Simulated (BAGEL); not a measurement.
# CHN3O (SMILES c1nnon1) at RI-MP2/def2-SVPD (density fitting with qzvpp-jkfit)

What is the energy change on altering one bond length of CHN3O at RI-MP2/def2-SVPD (density fitting with qzvpp-jkfit)? 

Program for the calculation: BAGEL 1.2.2.

1 further run of the same task is left out (set aside as unsound or not needed).

### 1 The molecule

CHN3O: 6 atoms, total charge 0, spin state singlet. SMILES: `c1nnon1`. Geometry: relaxed at GFN2-xTB.

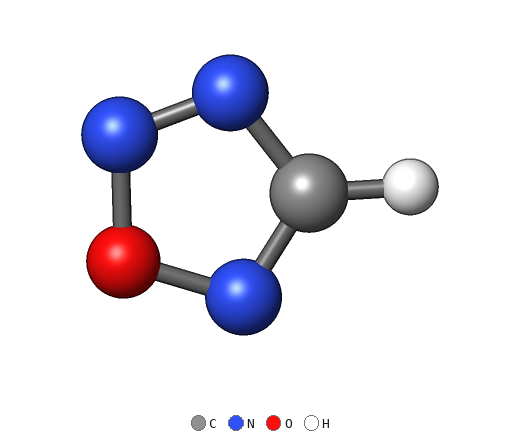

Viewed from a chosen angle; carbon grey, nitrogen blue, oxygen red, hydrogen white.

### 2 The energy at RI-MP2/def2-SVPD (density fitting with qzvpp-jkfit)

Contents of job.json:

```json
{ "bagel": [

{
  "title": "molecule",
  "basis": "def2-svpd.json",
  "df_basis": "qzvpp-jkfit",
  "angstrom": true,
  "geometry": [
    { "atom": "C", "xyz": [       0.082870,       0.599490,       0.418470 ] },
    { "atom": "N", "xyz": [       0.239500,      -0.699030,       0.799790 ] },
    { "atom": "N", "xyz": [       0.009370,      -1.405890,      -0.200060 ] },
    { "atom": "O", "xyz": [      -0.297710,      -0.599990,      -1.241570 ] },
    { "atom": "N", "xyz": [      -0.248050,       0.664310,      -0.838840 ] },
    { "atom": "H", "xyz": [       0.214020,       1.441110,       1.062200 ] }
  ]
},

{ "title": "hf" },

{ "title": "mp2", "ncore": 5 }

]}
```

The basis set def2-SVPD is read from a file made from the Basis Set Exchange's data (not shown).

Launch:

```sh
$ BAGEL_NUM_THREADS=1 BAGEL job.json > job.out
```

The log of the run:

```text
* using 1 threads per process

  ===============================================================
  ===============================================================

  *** Geometry ***

  { "atom" : "C", "xyz" : [      0.156602,      1.132872,      0.790794 ] },
  { "atom" : "N", "xyz" : [      0.452589,     -1.320975,      1.511384 ] },
  { "atom" : "N", "xyz" : [      0.017707,     -2.656747,     -0.378059 ] },
  { "atom" : "O", "xyz" : [     -0.562590,     -1.133817,     -2.346227 ] },
  { "atom" : "N", "xyz" : [     -0.468747,      1.255364,     -1.585178 ] },
  { "atom" : "H", "xyz" : [      0.404439,      2.723303,      2.007267 ] },

  Number of auxiliary basis functions:      401

  Since a DF basis is specified, we compute 2- and 3-index integrals:
    o Being stored without compression. Storage requirement is 0.040 GB

  Number of basis functions:      111
  Number of electrons      :       36

    * METHOD: MOLECULE                             0.97

  *** RHF ***

  === Nuclear Repulsion ===
   167.9705921777

      * DIIS with orbital gradients will be used.

  === RHF iteration (def2-svpd.json) ===
      0       -276.21922711          0.01049862           0.43
      1       -276.29379181          0.00609011           0.24
      2       -276.31253872          0.00219330           0.23
      3       -276.31634623          0.00058655           0.17
      4       -276.31665231          0.00024829           0.23
      5       -276.31672658          0.00010006           0.21
      6       -276.31674553          0.00005606           0.21
      7       -276.31675018          0.00002407           0.26
      8       -276.31675125          0.00001209           0.28
      9       -276.31675139          0.00000553           0.29
     10       -276.31675142          0.00000248           0.21
     11       -276.31675143          0.00000117           0.20
     12       -276.31675143          0.00000057           0.25
     13       -276.31675143          0.00000033           0.22
     14       -276.31675143          0.00000018           0.14
     15       -276.31675143          0.00000011           0.13
     16       -276.31675143          0.00000005           0.14
     17       -276.31675143          0.00000003           0.16
     18       -276.31675143          0.00000001           0.20
     19       -276.31675143          0.00000001           0.22
    * SCF iteration converged.

    * Permanent dipole moment:
           (   -0.105782,    -0.686546,    -0.520850) a.u.

    * METHOD: HF                                   5.41

  *** RHF ***

  === Nuclear Repulsion ===
   167.9705921777

      * DIIS with orbital gradients will be used.

  === RHF iteration (def2-svpd.json) ===
      0       -276.31675143          0.00000000           0.17
    * SCF iteration converged.

    * Permanent dipole moment:
           (   -0.105782,    -0.686547,    -0.520851) a.u.

  === DF-MP2 calculation ===

    * freezing 5 orbitals
    * 3-index integral transformation done
    * assembly done

      MP2 correlation energy:   -0.8333031679      0.16

      MP2 total energy:       -277.1500545958

    * METHOD: MP2                                  0.55

  ===============================================================
```

It took 7.8 s on 1 thread of Intel Xeon at 2.50GHz (Skylake/Cascade Lake), shared host.

### 3 The distorted shape at the same level

Contents of calc.json:

```json
{ "bagel" : [

{
  "title" : "molecule",
  "basis" : "def2-svpd.json",
  "df_basis" : "qzvpp-jkfit",
  "angstrom" : true,
  "geometry" : [
    { "atom" : "C", "xyz" : [       0.017295,       0.178680,       0.096605 ] },
    { "atom" : "N", "xyz" : [       0.173925,      -1.119840,       0.477925 ] },
    { "atom" : "N", "xyz" : [      -0.056205,      -1.826700,      -0.521925 ] },
    { "atom" : "O", "xyz" : [      -0.363285,      -1.020800,      -1.563435 ] },
    { "atom" : "N", "xyz" : [      -0.313625,       0.243500,      -1.160705 ] },
    { "atom" : "H", "xyz" : [       0.214020,       1.441110,       1.062200 ] }
  ]
},

{
  "title" : "hf"
},

{
  "title" : "mp2",
  "ncore" : 5
}

]}
```

The basis set def2-SVPD is read from a file made from the Basis Set Exchange's data (not shown).

Launch:

```sh
$ BAGEL_NUM_THREADS=1 BAGEL calc.json > calc.out
```

The log of the run:

```text
* using 1 threads per process

  ===============================================================
  ===============================================================

  *** Geometry ***

  { "atom" : "C", "xyz" : [      0.032683,      0.337656,      0.182557 ] },
  { "atom" : "N", "xyz" : [      0.328671,     -2.116191,      0.903147 ] },
  { "atom" : "N", "xyz" : [     -0.106212,     -3.451963,     -0.986295 ] },
  { "atom" : "O", "xyz" : [     -0.686509,     -1.929032,     -2.954464 ] },
  { "atom" : "N", "xyz" : [     -0.592665,      0.460148,     -2.193415 ] },
  { "atom" : "H", "xyz" : [      0.404439,      2.723303,      2.007267 ] },

  Number of auxiliary basis functions:      401

  Since a DF basis is specified, we compute 2- and 3-index integrals:
    o Being stored without compression. Storage requirement is 0.040 GB

  Number of basis functions:      111
  Number of electrons      :       36

    * METHOD: MOLECULE                             0.84

  *** RHF ***

  === Nuclear Repulsion ===
   165.9826050761

      * DIIS with orbital gradients will be used.

  === RHF iteration (def2-svpd.json) ===
      0       -276.10798424          0.01115553           0.15
      1       -276.19196668          0.00728816           0.13
      2       -276.21932434          0.00219942           0.20
      3       -276.22354431          0.00074698           0.18
      4       -276.22403251          0.00027509           0.19
      5       -276.22413392          0.00011950           0.19
      6       -276.22415950          0.00007007           0.19
      7       -276.22416734          0.00002974           0.15
      8       -276.22416897          0.00001597           0.14
      9       -276.22416922          0.00000710           0.18
     10       -276.22416929          0.00000356           0.13
     11       -276.22416930          0.00000171           0.17
     12       -276.22416931          0.00000098           0.17
     13       -276.22416931          0.00000053           0.13
     14       -276.22416931          0.00000027           0.13
     15       -276.22416931          0.00000017           0.16
     16       -276.22416931          0.00000008           0.16
     17       -276.22416931          0.00000004           0.13
     18       -276.22416931          0.00000002           0.12
     19       -276.22416931          0.00000001           0.18
     20       -276.22416931          0.00000001           0.19
    * SCF iteration converged.

    * Permanent dipole moment:
           (   -0.119262,    -0.755379,    -0.583995) a.u.

    * METHOD: HF                                   4.00

  *** RHF ***

  === Nuclear Repulsion ===
   165.9826050761

      * DIIS with orbital gradients will be used.

  === RHF iteration (def2-svpd.json) ===
      0       -276.22416931          0.00000001           0.11
    * SCF iteration converged.

    * Permanent dipole moment:
           (   -0.119261,    -0.755379,    -0.583995) a.u.

  === DF-MP2 calculation ===

    * freezing 5 orbitals
    * 3-index integral transformation done
    * assembly done

      MP2 correlation energy:   -0.8438502232      0.13

      MP2 total energy:       -277.0680195305

    * METHOD: MP2                                  0.43

  ===============================================================
```

Run time: 6 s. Hardware: 1 thread of Intel Xeon at 2.50GHz (Skylake/Cascade Lake), shared host.

### 4 Outcome

Level: RI-MP2/def2-SVPD (density fitting with qzvpp-jkfit), 5 core orbitals frozen.

| quantity | value |
| --- | --- |
| first shape: total energy | -277.15005 Eh |
| first shape: correlation energy (5 core orbitals frozen) | -833.3 mEh |
| distorted shape: total energy | -277.06802 Eh |
| distorted shape: correlation energy (5 core orbitals frozen) | -843.9 mEh |
| energy change with the C1–H6 bond stretched from 1.068 to 1.602 Å | 2.232 eV |

In words: One bond (distorted shape) is far stretched, which a spin-restricted single reference describes badly; perturbation theory on it can break down and give far too much correlation. With the C1–H6 bond stretched from 1.068 to 1.602 Å the energy rises by 2.23 eV (51 kcal/mol). The first shape isn't relaxed at this level, so the change isn't measured from a minimum. A restricted reference can't describe the breaking bond well at this length.
